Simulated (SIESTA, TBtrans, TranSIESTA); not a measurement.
# Transport through 7 atomic layers of Ge(001), Ge-terminated, between Pd(100) leads (relaxed at zero bias, lead layers held), part 4 of 4

Aim: how much does the transmission of 7 atomic layers of Ge(001), Ge-terminated, between Pd(100) leads (relaxed at zero bias, lead layers held) hang on the level of theory, and what does each level cost? The current runs along the third cell vector; the first and last atoms are layers of the leads.

SIESTA 5.4.2, TranSIESTA 5.4.2 and TBtrans 5.4.2; PBE, numerical atomic orbitals (DZP), PseudoDojo norm-conserving files converted to PSML; other levels are named step by step (the session's first sound run).

So far, conductance (G₀): step 6 (T(E) at 0 V) 0.324; step 8 (case basis SZP, periodic cell) 0.304; step 10 (LDA PseudoDojo norm-conserving, case functional LDA, periodic …) 0.343.

In doubt: a PseudoDojo file used here is known to give poor structures and forces (step 12), which bears on pressures, cells, forces and phonons.

## (12) Transmission at zero bias

This step: PBE, numerical atomic orbitals (DZP), PseudoDojo norm-conserving files converted to PSML; Hamiltonian of the periodic cell between leads' self-energies (TBtrans 5.4.2).

Input file TBT.fdf:

```
TS.Voltage 0 eV
TBT.HS DEV.TSHS
%block TBT.k
  28 0 0 0.0
  0 28 0 0.0
  0 0 1 0.0
%endblock TBT.k
%block TBT.Contour.line
  from -0.62 eV to 0.62 eV
  delta 0.04 eV
  method mid-rule
%endblock TBT.Contour.line
TBT.T.Bulk true
TBT.DOS.Gf true
TBT.T.Eig 0
TBT.Elecs.Eta 0.0001 eV
%include DEV.fdf
```

On the command line:

```
$ OMP_NUM_THREADS=1 mpirun -n 4 tbtrans TBT.fdf > dense.tbt0.out
```

Output:

```text
[set-up: chosen lines alone; mixer, timer, moment and ruler lines and repeats of a warning are left out throughout]
                           *  WELCOME TO TBtrans  *
reinit: Reading from file TBT.fdf
reinit: System Label: DEV
tbt: Number of transport k-points = 394
tbt: Electronic temperature (reference)             =  300.0000 K
tbt: No applied bias
tbt:           >> Electrodes <<
tbt: >> Left
tbt:   Chemical shift                               =    0.000000 eV
tbt:   Electronic temperature                       =  300.000000 K
[...]
tbt:   Electronic temperature                       =  300.000000 K
tbt:   Electrode self-energy imaginary Eta          =  0.1000E-03 eV
ts:              >> TBtrans contour <<
 Left principal cell is perfect!
 Right principal cell is perfect!
Region (17): [A]-device
  [ 9 -- 25 ]
  [ 1 -- 8 ]
  [ 9 -- 14 ]
  [ 26 -- 33 ]
  [ 19 -- 25 ]
Region (4): [TRI] device region
tbt: [memory] sum of electrode and sparse: 15.102 MB
tbt: Estimated file size of DEV.TBT.nc: 29.046 MB
[...]
Currents (ensure entire Fermi function window):
Left -> Right, V [V] / I [A]:  0.00000     V /  0.00000     A
Left -> Right, V [V] / P [W]:  0.00000     V /  0.00000     W
```

Elapsed: 19 min, on 4 MPI ranks of Arm Neoverse V1, shared host; peak memory 0.25 GiB.

One spin. Table of transmission by energy, zero at the Fermi level:

```
energy (eV)  transmission
     -0.600         0.474
     -0.520         0.498
     -0.440         0.504
     -0.400         0.513
     -0.320         0.483
     -0.240         0.438
     -0.160         0.388
     -0.120         0.374
     -0.040         0.328
      0.000         0.316
      0.040         0.307
      0.120         0.275
      0.160         0.273
      0.240         0.237
      0.320         0.211
      0.400         0.237
      0.440         0.249
      0.520         0.247
      0.600         0.257
```

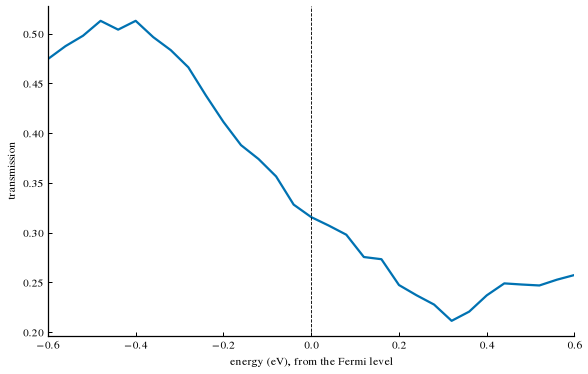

Transmission, plotted against energy.

The conductance is 0.319 G0, 1.8 % under that of the case periodic cell. The layers next to the electrodes carry up to 43 times the density of states of their neighbours, as a mean over the energy window, which a clean join to the bulk electrodes would not give, so these densities of states aren't the junction's own. In two junctions of this kind that were run again with their own Hamiltonian in the electrode layers, the excess vanished and the conductance moved by 4 and 5 % (one of them with a smaller broadening too); single k-points can move more. By hand: Mott's formula S = −(π²k²T/3e) d ln T/dE has the factor 7.33 µV/K × eV at 300 K; T(−0.05 eV) = 0.3352 and T(+0.05 eV) = 0.3048 give a slope of -0.952 per eV and S ≈ 6.98 µV/K, against 7.99 from the full integral. Per area that is a resistance of 0.00629 Ω µm², or 5.66 fΩ m² once the contact resistance of the lead's 3.187 channels (thermal mean) is taken off.

## (13) The ladder of levels

This step: transmission of one junction over levels of basis, functional and code, with cost (SIESTA post-processed).

The levels are set side by side. They share one geometry, unless a row names other leads, so they differ by the settings that each row names.

Times from shared hosts; unsound rungs are left out. All levels:

```
                                 level  program  T at E_F, sum over listed spins  conductance (G0)  r.m.s. of T(E) from the first row  core-minutes, all zero-bias steps
                         periodic cell  TBtrans                           0.3279            0.3244                                  0                              71.93
              basis SZP, periodic cell  TBtrans                           0.3005            0.3044                            0.02481                              27.07
         functional LDA, periodic cell  TBtrans                           0.3452            0.3427                            0.01772                              63.24
periodic cell, transverse k mesh 28×28  TBtrans                           0.3156            0.3186                            0.01568                              122.2
```

1e-10 stands for smaller values and for energies where a level's lead has no channel. Table of transmission by energy, zero at the Fermi level:

```
energy (eV)  periodic cell  basis SZP, periodic cell  functional LDA, periodic cell  periodic cell, transverse k mesh …
     -0.600          0.484                     0.456                          0.487                               0.474
     -0.560          0.507                     0.482                          0.532                               0.487
     -0.520          0.477                     0.470                          0.481                               0.498
     -0.400          0.482                     0.473                          0.494                               0.513
     -0.320          0.479                     0.471                          0.501                               0.483
     -0.200          0.420                     0.370                          0.434                               0.411
     -0.120          0.404                     0.388                          0.417                               0.374
      0.000          0.328                     0.300                          0.345                               0.316
      0.120          0.297                     0.263                          0.308                               0.275
      0.200          0.245                     0.198                          0.265                               0.247
      0.320          0.224                     0.226                          0.237                               0.211
      0.400          0.237                     0.213                          0.249                               0.237
      0.480          0.243                     0.243                          0.261                               0.248
      0.600          0.262                     0.224                          0.285                               0.257
```

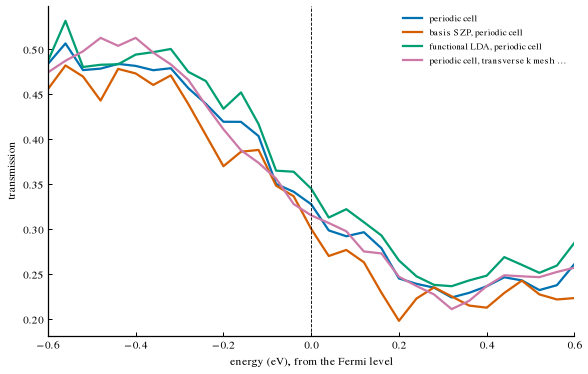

Transmission, plotted against energy.

## (14) Results

- conductance, periodic cell: 0.324 G₀
- conductance, basis SZP, periodic cell: 0.304 G₀
- conductance, functional LDA, periodic cell: 0.343 G₀
- conductance, periodic cell, transverse k mesh 28×28: 0.319 G₀
- largest force component left on a free atom in the relaxation shown, at its settings: 0.0614 eV/Å

The conductance is 0.324 G0 by periodic cell and spans 0.304 (basis SZP, periodic cell) to 0.343 G0 (functional LDA, periodic cell) over the 4 levels of the ladder counted here; side tests aren't counted. So the choice hardly matters here. In the case periodic cell the junction passes 10 % of what the lead's channels allow. Among rungs that give a conductance the cost spans 27 to 122 core-minutes on shared hosts, where costs within about 30 % count as alike and the number of cycles enters too; among the ladder's rungs the cheapest within 10 % of the conductance by periodic cell is basis SZP, periodic cell, a match at the Fermi level that need not hold over the whole curve. In the case basis SZP, periodic cell T(E) doesn't run one way near the Fermi level; it lies from 0.27 to 0.35 within 0.08 eV. T(E) is not on one transverse mesh throughout (14×14 and 28×28), so differences between cases hold the meshes' errors too. The join to the bulk electrodes is poor in 3 of the transmission runs shown, as the density of states beside them shows, so differences of a few per cent between cases aren't significant. The barrier is strained to the lead's lattice, with one termination and registry; semilocal functionals give it too small a gap. Of the session's 16 records, 4 are not shown: repeated electrode runs and relaxations, cycles of the same form as earlier ones, some side tests of settings, or summaries that rest on unsound runs.

[Logs are printed without paths, hosts, clocks, repeated set-up lines and the standing remarks that a program may print on its own settings, such as how far it seeks lower states.]

[Hosts, paths, dates, database ids (printed as entryN), source tags and the programs' standing remarks are cut or masked in the printed files.]

[The hand estimate by Mott's formula is printed only where it lies within 25 % of the full integral.]
